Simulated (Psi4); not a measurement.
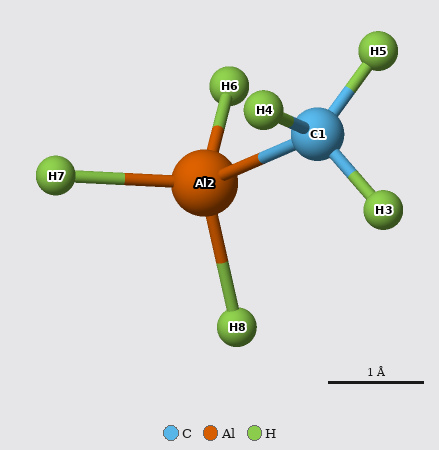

Fig. 1: The input geometry (ball-and-stick view, seen at a tilt; atoms are numbered from 1 in the order of the input). Sticks mark near contacts. Bond lengths as drawn: Al–C 2.05 Å, Al–H 1.63 Å and C–H 1.10 Å.

**CH6Al (charge −1): excited-state calculation (part 1 of 2)**

- system: CH6Al, charge −1, SMILES [CH3][AlH3-]
- method: EOM-CC3/pcseg-0, RHF (Psi4 1.11)

The geometry comes from this level: GFN2-xTB.

Log
```
Psi4 1.11 release

   => Loading Basis Set <=

    Name: PCSEG-0
    Role: ORBITAL
    Keyword: BASIS

         ---------------------------------------------------------
                                   SCF
                              RHF Reference
                        1 Threads,   1525 MiB Core
         ---------------------------------------------------------

  ==> Geometry <==

    Molecular point group: c1
    Full point group: C1

    Geometry (in Bohr), charge = -1, multiplicity = 1:

       Center              X                  Y                   Z               Mass
    ------------   -----------------  -----------------  -----------------  -----------------
         C           -0.449668481905     0.269491504504    -2.546251977083    12.000000000000
         AL           0.221146498095    -0.132661105496     1.253420342917    26.981538530000
         H           -1.085447941905    -1.482757045496    -3.469496577083     1.007825032230
         H            1.224647758095     0.873221204504    -3.623055717083     1.007825032230
         H           -1.914999911905     1.678471304504    -2.987219567083     1.007825032230
         H           -1.602949441905     1.760107474504     2.847423222917     1.007825032230
         H            3.154757328095     0.543388414504     1.876349662917     1.007825032230
         H           -0.342426521905    -3.029611255496     2.117157462917     1.007825032230

  Running in c1 symmetry.

  Rotational constants: A =      1.66058  B =      0.30813  C =      0.30812 [cm^-1]
  Rotational constants: A =  49782.87338  B =   9237.51988  C =   9237.17187 [MHz]
  Nuclear repulsion =   55.134487704019030

  Charge       = -1
  Multiplicity = 1
  Electrons    = 26
  Nalpha       = 13
  Nbeta        = 13

  ==> Algorithm <==

  SCF Algorithm Type is DF.
  DIIS enabled.
  MOM disabled.
  Fractional occupation disabled.
  Guess Type is SAD.
  Energy threshold   = 1.00e-08
  Density threshold  = 1.00e-08
  Integral threshold = 1.00e-12

  ==> Primary Basis <==

  Basis Set: PCSEG-0
    Blend: PCSEG-0
    Number of shells: 24
    Number of basis functions: 34
    Number of Cartesian functions: 34
    Spherical Harmonics?: true
    Max angular momentum: 1

   => Loading Basis Set <=

    Name: (PCSEG-0 AUX)
    Role: JKFIT
    Keyword: DF_BASIS_SCF

  ==> Integral Setup <==

  DFHelper Memory: AOs need 0.004 GiB; user supplied 1.118 GiB.
  SCF_SUBTYPE=INCORE selected. In-core MEM_DF algorithm will be used.
  Using in-core AOs.

  ==> MemDFJK: Density-Fitted J/K Matrices <==

    J tasked:                   Yes
    K tasked:                   Yes
    wK tasked:                   No
    Memory [MiB]:              1144
    Algorithm:                 Core
    Schwarz Cutoff:           1E-12
    Mask sparsity (%):       0.1730
    Fitting Condition:        1E-10

   => Auxiliary Basis Set <=

  Basis Set: (PCSEG-0 AUX)
    Blend: DEF2-UNIVERSAL-JKFIT
    Number of shells: 99
    Number of basis functions: 311
    Number of Cartesian functions: 364
    Spherical Harmonics?: true
    Max angular momentum: 4

  Minimum eigenvalue in the overlap matrix is 1.9434449319E-02.
  Reciprocal condition number of the overlap matrix is 4.1311546747E-03.
    Using symmetric orthogonalization.

  ==> Pre-Iterations <==

  SCF Guess: Superposition of Atomic Densities via on-the-fly atomic UHF (no occupation information).

   -------------------------
    Irrep   Nso     Nmo
   -------------------------
     A         34      34
   -------------------------
    Total      34      34
   -------------------------

  ==> Iterations <==

                           Total Energy        Delta E     RMS |[F,P]|

   @DF-RHF iter SAD:  -281.94967470300753   -2.81950e+02   0.00000e+00
   @DF-RHF iter   1:  -282.76633151248058   -8.16657e-01   1.02827e-02 ADIIS/DIIS
   @DF-RHF iter   2:  -282.83069736849399   -6.43659e-02   4.50960e-03 ADIIS/DIIS
   @DF-RHF iter   3:  -282.84292112522860   -1.22238e-02   5.46007e-04 ADIIS/DIIS
   @DF-RHF iter   4:  -282.84335656849254   -4.35443e-04   1.12607e-04 ADIIS/DIIS
   @DF-RHF iter   5:  -282.84337766008497   -2.10916e-05   2.38989e-05 DIIS
   @DF-RHF iter   6:  -282.84337909213139   -1.43205e-06   5.25738e-06 DIIS
   @DF-RHF iter   7:  -282.84337916898562   -7.68542e-08   7.57555e-07 DIIS
   @DF-RHF iter   8:  -282.84337917015574   -1.17012e-09   5.92055e-08 DIIS
   @DF-RHF iter   9:  -282.84337917016148   -5.74119e-12   8.45958e-09 DIIS
  Energy and wave function converged.

  ==> Post-Iterations <==

    Orbital Energies [Eh]
    ---------------------

    Doubly Occupied:

       1A    -58.174833     2A    -11.010577     3A     -4.573809
       4A     -2.972835     5A     -2.972833     6A     -2.971911
       7A     -0.726461     8A     -0.360359     9A     -0.349924
      10A     -0.349847    11A     -0.202236    12A     -0.193708
      13A     -0.193616

    Virtual:

      14A      0.339517    15A      0.386620    16A      0.386722
      17A      0.405152    18A      0.466655    19A      0.466695
      20A      0.467677    21A      0.528232    22A      0.936158
      23A      0.936289    24A      1.006755    25A      1.062135
      26A      1.062502    27A      1.228732    28A      1.255832
      29A      1.255970    30A      1.262758    31A      1.292796
      32A      1.432160    33A      1.432239    34A      1.493291

    Final Occupation by Irrep:
              A
    DOCC [    13 ]
    NA   [    13 ]
    NB   [    13 ]

  @DF-RHF Final Energy:  -282.84337917016148

   => Energetics <=

    Nuclear Repulsion Energy =             55.1344877040190298
    One-Electron Energy =                -505.8498327122927662
    Two-Electron Energy =                 167.8719658381122599
    Total Energy =                       -282.8433791701614837

Computation Completed

Properties will be evaluated at   0.000000,   0.000000,   0.000000 [a0]

Properties computed using the SCF density matrix

 Multipole Moments:

 ------------------------------------------------------------------------------------
     Multipole            Electronic (a.u.)      Nuclear  (a.u.)        Total (a.u.)
 ------------------------------------------------------------------------------------

 L = 1.  Multiply by 2.5417464519 to convert [e a0] to [Debye]
 Dipole X            :          0.1626173           -0.3895251           -0.2269079
 Dipole Y            :         -0.0977362            0.2351748            0.1374386
 Dipole Z            :          0.9381358           -2.2218889           -1.2837531
 Magnitude           :                                                    1.3108770

 ------------------------------------------------------------------------------------

	total time  =          1 seconds =       0.02 minutes
 MINTS: Wrapper to libmints.

   Calculation information:
      Number of threads:                 1
      Number of atoms:                   8
      Number of AO shells:              24
      Number of SO shells:              24
      Number of primitives:             42
      Number of atomic orbitals:        34
      Number of basis functions:        34

      Number of irreps:                  1
      Integral cutoff                 1.00e-12
      Number of functions per irrep: [  34 ]

 OEINTS: Overlap, kinetic, potential, dipole, and quadrupole integrals
         stored in file 35.

      Computing two-electron integrals...done
      Computed 171623 non-zero two-electron integrals.
        Stored in file 33.

	Wfn Parameters:
	--------------------
	Wavefunction         = CC3
	Number of irreps     = 1
	Number of MOs        = 34
	Number of active MOs = 28
	AO-Basis             = NONE
	Semicanonical        = false
	Reference            = RHF
	Print Level          = 1

	IRREP	# MOs	# FZDC	# DOCC	# SOCC	# VIRT	# FZVR
	-----	-----	------	------	------	------	------
	 A	   34	    6	    7	    0	    21	    0
	Transforming integrals...
	IWL integrals will be deleted.
	(OO|OO)...
	Presorting SO-basis two-electron integrals.
	Sorting File: SO Ints (nn|nn) nbuckets = 1
	Constructing frozen core operators
	Starting first half-transformation.
	Sorting half-transformed integrals.
	First half integral transformation complete.
	Starting second half-transformation.
	Two-electron integral transformation complete.
	(OO|OV)...
	Starting second half-transformation.
	Two-electron integral transformation complete.
	(OO|VV)...
	Starting second half-transformation.
	Two-electron integral transformation complete.
	(OV|OO)...
	Starting first half-transformation.
	Sorting half-transformed integrals.
	First half integral transformation complete.
	Starting second half-transformation.
	Two-electron integral transformation complete.
	(OV|OV)...
	Starting second half-transformation.
	Two-electron integral transformation complete.
	(OV|VV)...
	Starting second half-transformation.
	Two-electron integral transformation complete.
	(VV|OO)...
	Starting first half-transformation.
	Sorting half-transformed integrals.
	First half integral transformation complete.
	Starting second half-transformation.
	Two-electron integral transformation complete.
	(VV|OV)...
	Starting second half-transformation.
	Two-electron integral transformation complete.
	(VV|VV)...
	Starting second half-transformation.
	Two-electron integral transformation complete.
	Frozen core energy     =   -308.63841032090016

	Size of irrep 0 of <ab|cd> integrals:      0.194 (MW) /      1.556 (MB)
	Total:                                     0.194 (MW) /      1.556 (MB)

	Size of irrep 0 of <ia|bc> integrals:      0.065 (MW) /      0.519 (MB)
	Total:                                     0.065 (MW) /      0.519 (MB)

	Size of irrep 0 of tijab amplitudes:       0.022 (MW) /      0.173 (MB)
	Total:                                     0.022 (MW) /      0.173 (MB)

	Nuclear Rep. energy          =     55.13448770401903
	SCF energy                   =   -282.84337917016148
	One-electron energy          =    -53.92662287794127
	Two-electron energy          =     24.58715209457916
	Reference energy             =   -282.84339340024326

	total time  =          0 seconds =       0.00 minutes
            **************************
            *                        *
            *        CCENERGY        *
            *                        *
            **************************

    Nuclear Rep. energy (wfn)     =   55.134487704019030
    SCF energy          (wfn)     = -282.843379170161484
    Reference energy    (file100) = -282.843393400243258

    Input parameters:
    -----------------
    Wave function   =     CC3
    Reference wfn   =     RHF
    Brueckner       =     No
    Memory (Mbytes) =     1600.0
    Maxiter         =     50
    R_Convergence   =     1.0e-07
    E_Convergence   =     1.0e-06
    Restart         =     Yes
    DIIS            =     Yes
    AO Basis        =     NONE
    ABCD            =     NEW
    Cache Level     =     0
    Cache Type      =     LOW
    Print Level     =     1
    Num. of threads =     1
    # Amps to Print =     10
    Print MP2 Amps? =     No
    Analyze T2 Amps =     No
    Print Pair Ener =     No
    Local CC        =     No
    T3 Ws incore    =     No
    SCS-MP2         =     False
    SCSN-MP2        =     False
    SCS-CCSD        =     False

MP2 correlation energy -0.1431433410284089
                Solving CC Amplitude Equations
                ------------------------------
  Iter             Energy              RMS        T1Diag      D1Diag    New D1Diag    D2Diag
  ----     ---------------------    ---------   ----------  ----------  ----------   --------
     0        -0.143143341028409    0.000e+00    0.000000    0.000000    0.000000    0.096439
     1        -0.166279573758361    5.780e-02    0.005403    0.011317    0.011317    0.112189
     2        -0.177083086623346    2.224e-02    0.008877    0.017782    0.017782    0.122239
     3        -0.177471647505042    4.639e-03    0.009865    0.019476    0.019476    0.123351
     4        -0.177535966353944    1.163e-03    0.010117    0.019975    0.019975    0.123541
     5        -0.177532551068532    2.811e-04    0.010161    0.020093    0.020093    0.123531
     6        -0.177530594686059    7.031e-05    0.010167    0.020118    0.020118    0.123524
     7        -0.177531235827227    2.194e-05    0.010168    0.020127    0.020127    0.123523
     8        -0.177531322515810    6.408e-06    0.010168    0.020129    0.020129    0.123523
     9        -0.177531269136053    1.694e-06    0.010168    0.020129    0.020129    0.123523
    10        -0.177531274769802    4.540e-07    0.010168    0.020129    0.020129    0.123523
    11        -0.177531272651621    1.340e-07    0.010168    0.020129    0.020129    0.123523
    12        -0.177531273577103    3.699e-08    0.010168    0.020129    0.020129    0.123523

    Iterations converged.

    Largest TIA Amplitudes:
              6   1         0.0161802647
              5   2        -0.0161629621
              4   3         0.0136058815
              1   7         0.0127743798
              4   0        -0.0083312726
              3  18         0.0078043609
              2  19         0.0078015822
              4  20         0.0072098211
              4   6         0.0061157462
              4  17        -0.0050636687

    Largest TIjAb Amplitudes:
      2   2   4   4        -0.0385602687
      3   3   5   5        -0.0382375831
      6   6   1   1        -0.0363134823
      5   5   2   2        -0.0362787213
      4   4   7   7        -0.0316658129
      3   3  11  11        -0.0297683956
      2   2  12  12        -0.0297272310
      6   6   7   7        -0.0257339039
      5   5   7   7        -0.0257125749
      3   3  18  18        -0.0248887411

    SCF energy       (wfn)                    = -282.843379170161484
    Reference energy (file100)                = -282.843393400243258

    Opposite-spin MP2 correlation energy      =   -0.120950968597474
    Same-spin MP2 correlation energy          =   -0.022192372430935
    Singles MP2 correlation energy            =   -0.000000000000000
    MP2 correlation energy                    =   -0.143143341028409
      * MP2 total energy                      = -282.986536741271664
    CC3 correlation energy                    =   -0.177531273577103
      * CC3 total energy                      = -283.020924673820389

			**************************
			*                        *
			*         CCHBAR         *
			*                        *
			**************************

Dots of (HeT1)c in names "CC3 Wxxx" in CC3_HET1
<WAmEf (Am,Ef) | WAmEf (Am,Ef)> =    1.0618680598
<WMnIe (Mn,Ie) | WMnIe (Mn,Ie)> =    0.3530013732
<WMnIj (Mn,Ij) | WMnIj (Mn,Ij)> =    5.4556943336
<WMbIj (Ij,Mb) | WMbIj (Ij,Mb)> =    0.3582890519
<WMbIj (Mb,Ij) | WMbIj (Mb,Ij)> =    0.3582890519
<WMbEj (ME,jb) | WMbEj (ME,jb)> =    0.3136949685
<WMbeJ (Me,Jb) | WMbeJ (Me,Jb)> =   12.9558089078
<WAbEi (Ie,bA) | WAbEi (Ie,bA)> =    1.0757686887

	**********************************************************
	*  CCEOM: An Equation of Motion Coupled Cluster Program  *
	**********************************************************

	Nuclear Rep. energy (wfn)     =   55.134487704019030
	SCF energy          (wfn)     = -282.843379170161484
	Reference energy    (file100) = -282.843393400243258
	CC3 energy          (file100) =   -0.177531273577103
```

The Psi4 run behind this (8 atoms in its input) took 11 s of wall time on one thread of Intel Xeon Platinum 8559C (Emerald Rapids). Launch command: `psi4 -n 1 job.dat job.out`. The host was shared with other jobs.
